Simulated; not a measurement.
# RhN (zincblende): response to moved atoms and strain

Aim: move atoms of RhN (zincblende) or strain its cell, and read the forces, the stress and the rise in energy. This structure was made by substitution into a known type, so it needn't be the compound's stable form.

Computed with an electronic-structure code (DFT PBE, scalar-relativistic, plane waves, PAW, unless a step's input says otherwise).

1 further run of the same task is left out (set aside as unsound or not needed). Runs told in other sessions of the task aren't counted.

## Step 1: The starting structure

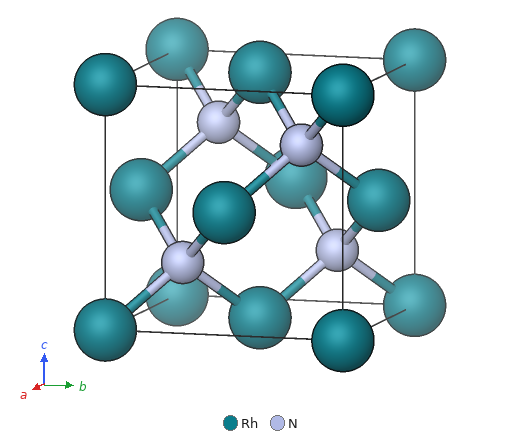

The starting structure, seen slightly off an axis (rhodium blue, nitrogen light blue). Atoms on the faces are drawn again on the opposite ones. The cell drawn here is the conventional one.

As a file:

```cif
data_structure
_symmetry_space_group_name_H-M 'F-43m'
_symmetry_Int_Tables_number 216
_cell_length_a 4.5992
_cell_length_b 4.5992
_cell_length_c 4.5992
_cell_angle_alpha 90.000
_cell_angle_beta 90.000
_cell_angle_gamma 90.000
_cell_volume 97.29
loop_
_atom_site_label
_atom_site_type_symbol
_atom_site_symmetry_multiplicity
_atom_site_Wyckoff_symbol
_atom_site_fract_x
_atom_site_fract_y
_atom_site_fract_z
_atom_site_occupancy
Rh1 Rh 4 a 0.00000 0.00000 0.00000 1
N1 N 4 d 0.25000 0.25000 0.75000 1
```

This cell comes from an earlier session at PBE: 12.161 Å³/atom at 0.00 GPa, on a 12×12×12 mesh.

The changes: atom 2 (N) moved 0.02 Å along x; atom 1 (Rh) moved 0.2 Å along y; strain e4 = -0.01, atoms carried along; strain e6 = -0.01, atoms carried along; all atoms moved at random (σ = 0.15 Å), cell strained at random (1 %); all atoms moved at random (σ = 0.03 Å), cell strained at random (1 %).

## Step 2: Atom 2 (N) moved 0.02 Å along x

input.yaml reads:

```yaml
crystal:
  lattice:
    - [0.0, 2.2995982485, 2.2995982485]
    - [2.2995982485, 0.0, 2.2995982485]
    - [2.2995982485, 2.2995982485, 0.0]
  atoms:
    - { symbol: Rh, position: [0.0, 0.0, 0.0] }
    - { symbol: "N", position: [0.2456514143, 0.2543485857, 0.2543485857] }
basis:
  ecutwfc: 420
  ecutrho_ratio: 4
kpoints:
  mp_grid: { grid: [12, 12, 12] }
hamiltonian:
  xc: pbe
scf:
  occupations: { method: gaussian, width: 0.05 }
output:
  forces: true
  stress: true
  eigenvalues: true
  write_density: true
  write_potential: true
  elf: true
  volumetric_format: npy
```

On the command line:

```
dft run input.yaml --threads 2 --pin off --max-ram 2662MiB --backend cpu --events-out ev --progress --plain --runs-dir out
```

Output, shortened:

```text
Warning: RAYON_NUM_THREADS=2 ignored (pool sized by the plan → 2); use --threads N
[...]
Pseudopotentials: kind: paw
Pseudopotential: Rh, paw, valence charge 17, recommended cutoff 420 eV (normal), Rh.paw
Pseudopotential: N, paw, valence charge 5, recommended cutoff 420 eV (normal), N.paw
Functional definition: PBE
[...]
Crystal: 2 atoms, lattice volume = 24.321 Å³
Basis set: ecut = 420 eV, 531 PW (Γ), exchange–correlation on 48×48×48 points (8 copies of the dense FFT grid, shifted against one another)
Bands: 15, of which v1, the nominal top of the filled ones, is band 11 counted from 1 (10 counted from 0)
Symmetry: 4 space group operations
Space group: Imm2 (ITA 44), of the structure as read, at distance tolerance 2.9e-5 Å
k-points: 280 of 1728 (time reversal used)
[...]
SCF iter   1: F=—  HF=-6785.898191 eV  |F-HF|=—  |Δ(HF+E_count)|=         —  Δρ=8.27e-3  dr2=3.28e-3  ethr=1.77e-3  ⟨swp⟩=6.0  Hψ=21183  notcnv=0
[...]
SCF iter   6: F=-6785.900407 eV  HF=-6785.900407 eV  |F-HF|=1.73e-9  |Δ(HF+E_count)|=   4.07e-7  Δρ=6.00e-6  dr2=4.86e-9  ethr=4.55e-10  ⟨swp⟩=9.7  Hψ=28336  notcnv=0
[...]
SCF converged after 6 iterations
Free energy (F): -6785.900407 eV
[...]
E sigma→0 (E₀):  -6785.899435 eV
Entropy (-TS):   -0.001945 eV (-0.972 meV/atom)
Fermi energy:    15.522875 eV
[...]
--- Forces (eV/Å), atoms counted from 1 ---
  atom   1  Rh     0.21346590    -0.00000000    -0.00000000
  atom   2  N     -0.21344205    -0.00000000    -0.00000000
[...]
--- Stress (GPa, compression-positive) ---
        0.074600      -0.000000       0.000000
       -0.000000       0.044787      -1.104188
        0.000000      -1.104188       0.044787
  P = ⅓ Tr σ = 0.0547 GPa (0.547 kbar)
--- Band table (eV; the first three rows and the last of 280) ---
  k-point 0: bands = ["-64.0490", "-31.9388", "-31.9138", "-31.8909", "-1.2131", "8.3466", "8.4030", "8.4638", "12.8195", "12.8213", "16.7412", "18.6539", "18.7547", "18.8366", "29.6521"]
[...]
```

It took 6.6 s on 2 threads of Arm Neoverse V1, shared host; peak memory 0.4 GiB.

Result: volume 12.161 Å³/atom, pressure 0.05 GPa, a metal on this mesh.

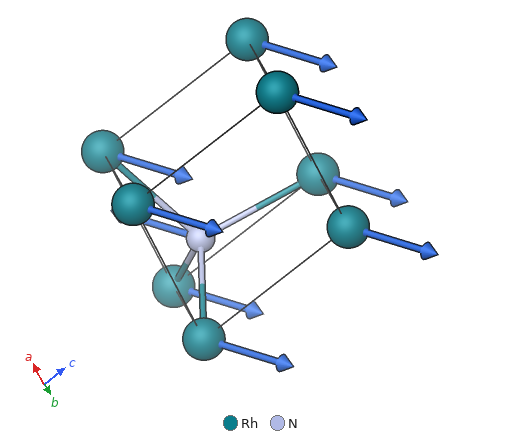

Forces on the atoms; the longest arrow is 0.21 eV/Å.

The maps below are laid out on this run's own conventional cell (a, b, c = 3.252, 3.252, 4.599 Å).

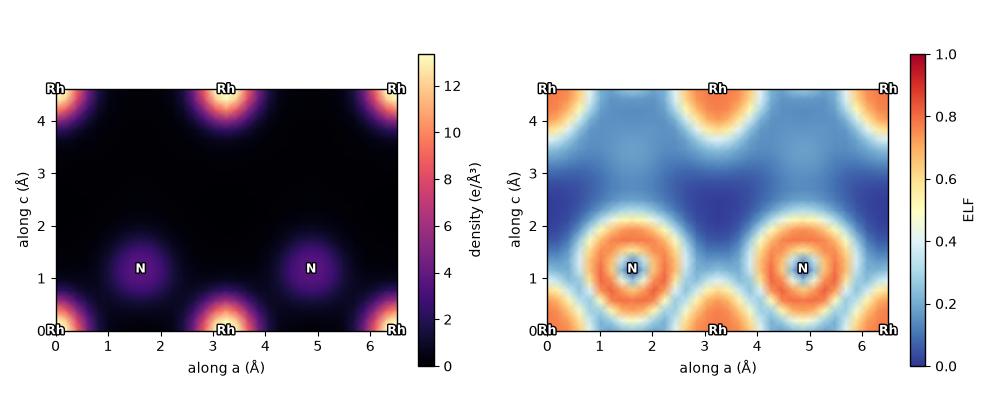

Density (left) and ELF (right) in a lattice plane of the grid's cell (edges 3.25 and 4.60 Å, at 0.000 of the third edge), which holds Rh and N. Only atoms in the plane are labelled; the density scale stops at 13.35 e/Å³. Both are smooth fields of the valence electrons: close to the nuclei they are not physical.

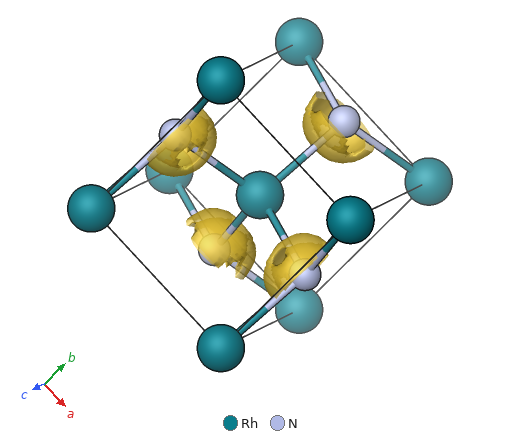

Surface of ELF = 0.77, drawn in one cell.

Outside the cores ELF peaks at 0.83 in the shell around N, 0.6 Å from N.

## Step 3: Atom 1 (Rh) moved 0.2 Å along y

input.yaml reads:

```yaml
crystal:
  lattice:
    - [0.0, 2.2995982485, 2.2995982485]
    - [2.2995982485, 0.0, 2.2995982485]
    - [2.2995982485, 2.2995982485, 0.0]
  atoms:
    - { symbol: Rh, position: [0.0434858567, -0.0434858567, 0.0434858567] }
    - { symbol: "N", position: [0.25, 0.25, 0.25] }
basis:
  ecutwfc: 420
  ecutrho_ratio: 4
kpoints:
  mp_grid: { grid: [12, 12, 12] }
hamiltonian:
  xc: pbe
scf:
  occupations: { method: gaussian, width: 0.05 }
output:
  forces: true
  stress: true
  eigenvalues: true
```

On the command line:

```
dft run input.yaml --threads 2 --pin off --max-ram 2662MiB --backend cpu --events-out ev --progress --plain --runs-dir out
```

Output, shortened:

```text
Warning: RAYON_NUM_THREADS=2 ignored (pool sized by the plan → 2); use --threads N
[...]
Pseudopotentials: kind: paw
Pseudopotential: Rh, paw, valence charge 17, recommended cutoff 420 eV (normal), Rh.paw
Pseudopotential: N, paw, valence charge 5, recommended cutoff 420 eV (normal), N.paw
Functional definition: PBE
[...]
Crystal: 2 atoms, lattice volume = 24.321 Å³
Basis set: ecut = 420 eV, 531 PW (Γ), exchange–correlation on 48×48×48 points (8 copies of the dense FFT grid, shifted against one another)
Bands: 15, of which v1, the nominal top of the filled ones, is band 11 counted from 1 (10 counted from 0)
Symmetry: 4 space group operations
Space group: Imm2 (ITA 44), of the structure as read, at distance tolerance 2.9e-5 Å
k-points: 280 of 1728 (time reversal used)
[...]
SCF iter   1: F=—  HF=-6785.655876 eV  |F-HF|=—  |Δ(HF+E_count)|=         —  Δρ=9.12e-3  dr2=4.49e-3  ethr=1.77e-3  ⟨swp⟩=6.0  Hψ=21532  notcnv=0
[...]
SCF iter   6: F=-6785.657480 eV  HF=-6785.657480 eV  |F-HF|=3.75e-9  |Δ(HF+E_count)|=   1.40e-7  Δρ=1.88e-5  dr2=3.11e-8  ethr=4.55e-10  ⟨swp⟩=5.5  Hψ=16921  notcnv=0
[...]
SCF converged after 6 iterations
Free energy (F): -6785.657480 eV
[...]
E sigma→0 (E₀):  -6785.656722 eV
Entropy (-TS):   -0.001514 eV (-0.757 meV/atom)
Fermi energy:    15.556649 eV
[...]
--- Forces (eV/Å), atoms counted from 1 ---
  atom   1  Rh    -0.00000000    -2.33967512     0.00000000
  atom   2  N      0.00000000     2.33961422     0.00000000
[...]
--- Stress (GPa, compression-positive) ---
        7.384368      -0.000000      11.491247
       -0.000000       2.165213      -0.000000
       11.491247      -0.000000       7.384368
  P = ⅓ Tr σ = 5.6446 GPa (56.446 kbar)
--- Band table (eV; the first three rows and the last of 280) ---
  k-point 0: bands = ["-64.0324", "-32.1820", "-31.8668", "-31.6802", "-1.3152", "7.8768", "8.2644", "9.0169", "12.7713", "12.9025", "16.4557", "17.7419", "19.4535", "19.4720", "29.5215"]
[...]
```

Wall time 4.5 s (2 threads of Arm Neoverse V1, shared host); peak memory 0.39 GiB.

Result: volume 12.161 Å³/atom, pressure 5.64 GPa, metallic.

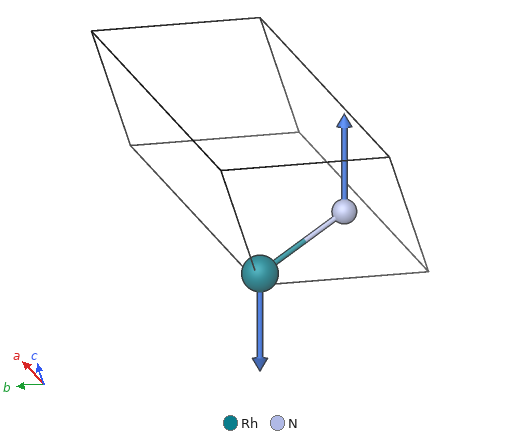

Forces on the atoms; the longest arrow is 2.34 eV/Å.

## Step 4: Strain e4 = -0.01, atoms carried along

input.yaml reads:

```yaml
crystal:
  lattice:
    - [0.0, 2.2881002573, 2.2881002573]
    - [2.2995982485, -0.0114979912, 2.2995982485]
    - [2.2995982485, 2.2995982485, -0.0114979912]
  atoms:
    - { symbol: Rh, position: [0.0, 0.0, 0.0] }
    - { symbol: "N", position: [0.25, 0.25, 0.25] }
basis:
  ecutwfc: 420
  ecutrho_ratio: 4
kpoints:
  mp_grid: { grid: [12, 12, 12] }
hamiltonian:
  xc: pbe
scf:
  occupations: { method: gaussian, width: 0.05 }
output:
  forces: true
  stress: true
  eigenvalues: true
```

On the command line:

```
dft run input.yaml --threads 2 --pin off --max-ram 2662MiB --backend cpu --events-out ev --progress --plain --runs-dir out
```

Output, shortened:

```text
Warning: RAYON_NUM_THREADS=2 ignored (pool sized by the plan → 2); use --threads N
[...]
Pseudopotentials: kind: paw
Pseudopotential: Rh, paw, valence charge 17, recommended cutoff 420 eV (normal), Rh.paw
Pseudopotential: N, paw, valence charge 5, recommended cutoff 420 eV (normal), N.paw
Functional definition: PBE
[...]
Crystal: 2 atoms, lattice volume = 24.321 Å³
Basis set: ecut = 420 eV, 503 PW (Γ), exchange–correlation on 48×48×48 points (8 copies of the dense FFT grid, shifted against one another)
Bands: 15, of which v1, the nominal top of the filled ones, is band 11 counted from 1 (10 counted from 0)
Symmetry: 4 space group operations
Space group: Imm2 (ITA 44), of the structure as read, at distance tolerance 2.9e-5 Å
k-points: 280 of 1728 (time reversal used)
[...]
SCF iter   1: F=—  HF=-6785.899933 eV  |F-HF|=—  |Δ(HF+E_count)|=         —  Δρ=8.26e-3  dr2=3.24e-3  ethr=1.77e-3  ⟨swp⟩=6.0  Hψ=21226  notcnv=0
[...]
SCF iter   6: F=-6785.902134 eV  HF=-6785.902134 eV  |F-HF|=1.56e-9  |Δ(HF+E_count)|=   3.77e-7  Δρ=5.71e-6  dr2=4.01e-9  ethr=4.55e-10  ⟨swp⟩=5.7  Hψ=17994  notcnv=0
[...]
SCF converged after 6 iterations
Free energy (F): -6785.902134 eV
[...]
E sigma→0 (E₀):  -6785.901199 eV
Entropy (-TS):   -0.001870 eV (-0.935 meV/atom)
Fermi energy:    15.521872 eV
[...]
--- Forces (eV/Å), atoms counted from 1 ---
  atom   1  Rh    -0.08259128    -0.00000000    -0.00000000
  atom   2  N      0.08261553    -0.00000000     0.00000000
[...]
--- Stress (GPa, compression-positive) ---
        0.060457      -0.000000       0.000000
       -0.000000      -0.005276       0.620479
        0.000000       0.620479      -0.005276
  P = ⅓ Tr σ = 0.0166 GPa (0.166 kbar)
--- Band table (eV; the first three rows and the last of 280) ---
  k-point 0: bands = ["-64.0490", "-31.9261", "-31.9143", "-31.9026", "-1.2117", "8.4032", "8.4045", "8.4077", "12.8206", "12.8208", "16.7452", "18.7241", "18.7470", "18.7726", "29.5361"]
[...]
```

Run time: 4.6 s. Hardware: 2 threads of Arm Neoverse V1, shared host; peak memory 0.39 GiB.

Read off: volume 12.160 Å³/atom, pressure 0.02 GPa, a metal on this mesh.

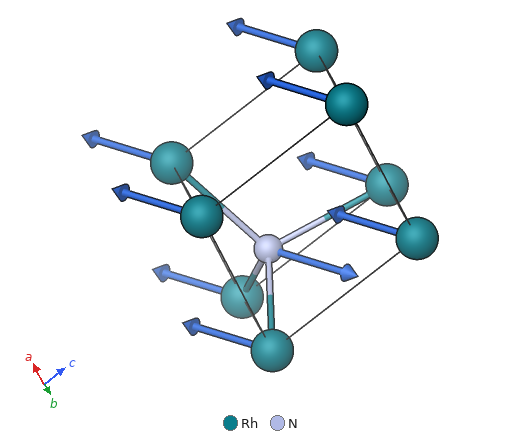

Forces on the atoms; the longest arrow is 0.08 eV/Å.

(Part 1 of 2 ends here.)
